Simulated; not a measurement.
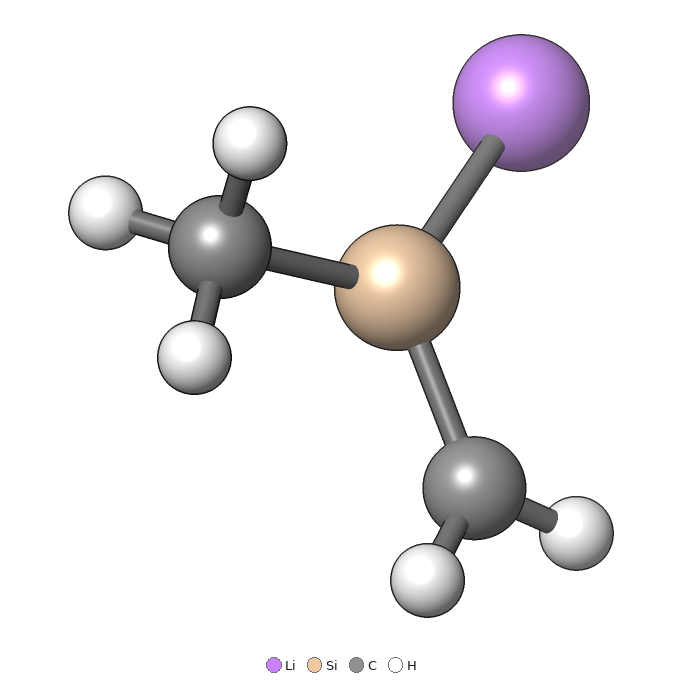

Rendered structure (ball-and-stick style). Every bond is drawn as one stick, whatever its order.

Computed geometry: PBE0-D4/def2-TZVP optimisation. No frequency run is at hand to confirm it as a minimum.

Identify the structure.

Formula C2H5LiSi. This geometry has Cs symmetry. Coordination: 1 Si trigonal planar; 1 C trigonal planar; 1 C tetrahedral.

The parts below concern this one geometry. Atoms keep their numbers from picture to picture.

### Shape

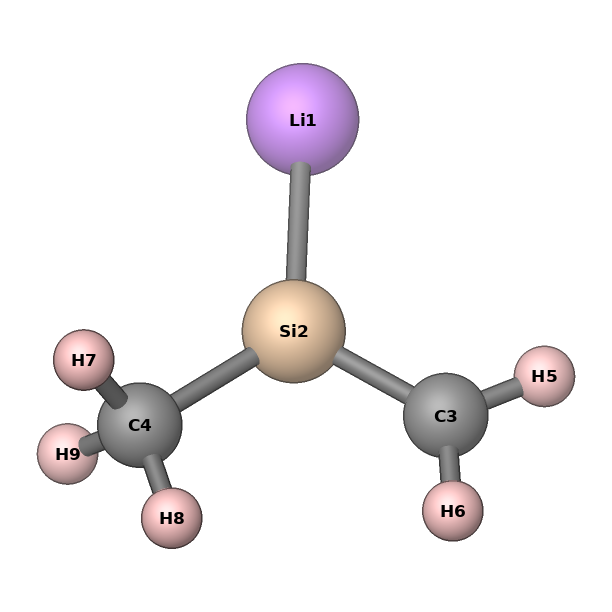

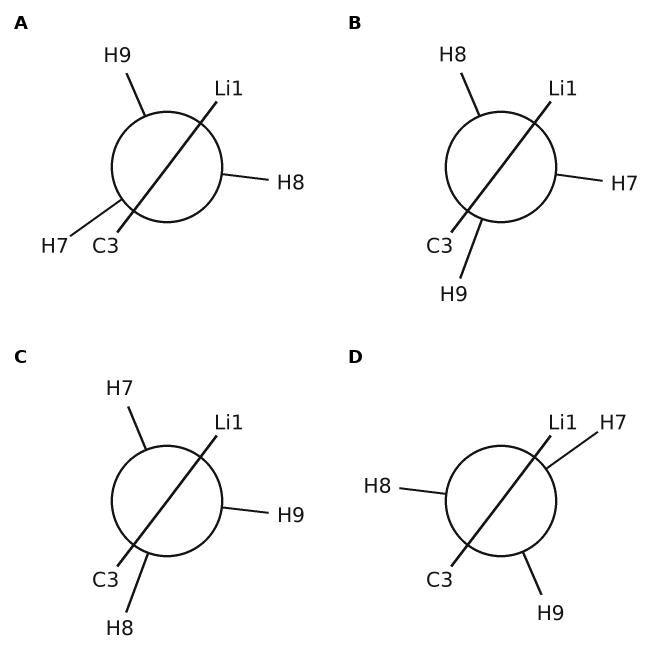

Atoms fade into the background with distance from the viewer. Bonds that would overlap in a projection are set slightly apart. No frequency run is at hand to confirm it as a minimum.

**Which Newman projection shows the view along Si2–C4, with Si2 in front?**

C. The torsion angle C3–Si2–C4–H7 is 120°, anticlinal.

### Dipole moment

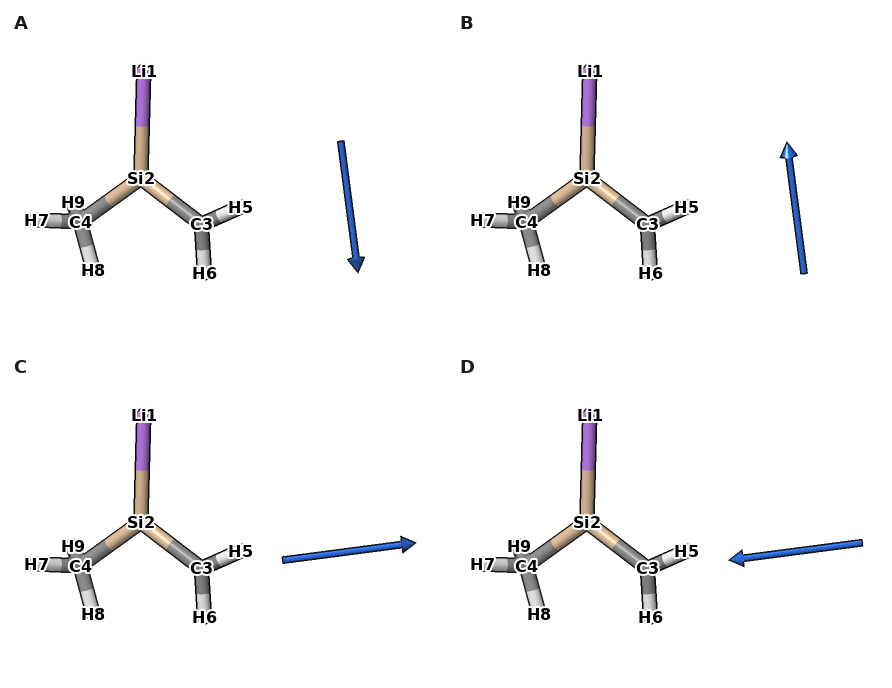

The same molecule four times, each with an arrow. No frequency run is at hand to confirm it as a minimum. Properties computed with RKS PBE0-D4/def2-TZVP.

**Which arrow points along the dipole moment, from the negative to the positive end?**

B. The dipole moment is 7.12 D; it points from the side of H6, H8 to the side of Li1 (the outermost atoms at the two ends).

### Electronic properties

No frequency run is at hand to confirm it as a minimum. Method: RKS PBE0-D4/def2-TZVPP.

**What is the HOMO–LUMO gap?**

3.60 eV.

**Estimate the dispersion correction.**

−14.2 kJ/mol.

**Estimate the HOMO energy (Kohn–Sham orbital).**

−5.00 eV.

### Charges

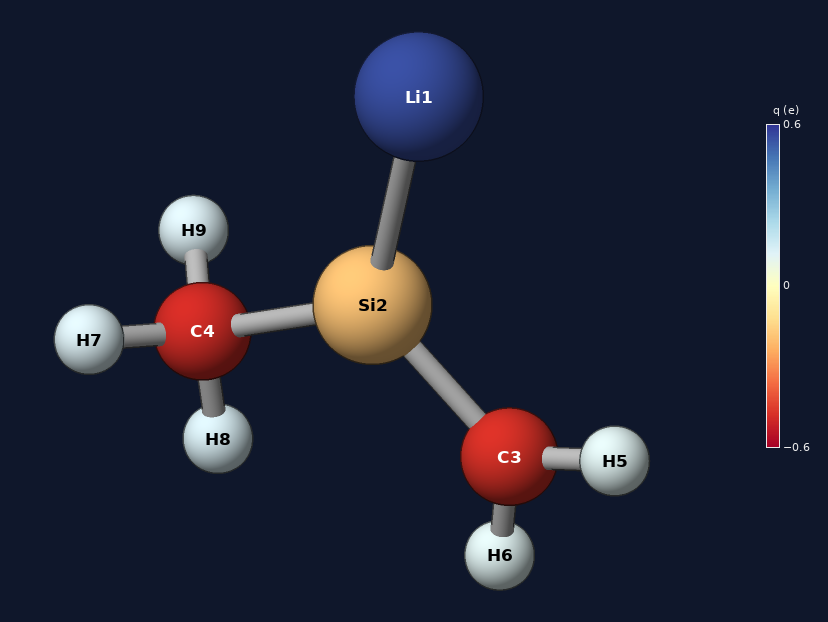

Atoms are coloured by their Mulliken charges. No frequency run is at hand to confirm it as a minimum. Method: RKS PBE0-D4/def2-TZVP.

**Which atom carries the highest charge (most positive or least negative)?**

Li1 (0.55 e).

**And the lowest?**

C4 (−0.49 e).

Give the Mulliken charges atom by atom.

```tsv
atom	value (e)
Li1	0.55
Si2	−0.18
C3	−0.48
C4	−0.49
H5	0.11
H6	0.11
H7	0.12
H8	0.13
H9	0.12
```

Mulliken values depend strongly on the basis set and can even reverse the polarity of a bond.

Wall times with 9 atoms in the input: PBE0-D4/def2-TZVPP, 2.8 s; PBE0-D4/def2-TZVP, 19 s. They ran on 2 threads of Arm Neoverse V1. Launch command: `dft run in.yaml --threads 2 --pin off --events-out ev --progress --plain --max-ram 4352MiB`. Each time covers all that its run computed. The hosts were shared, so the times are rough. The program was a development build.
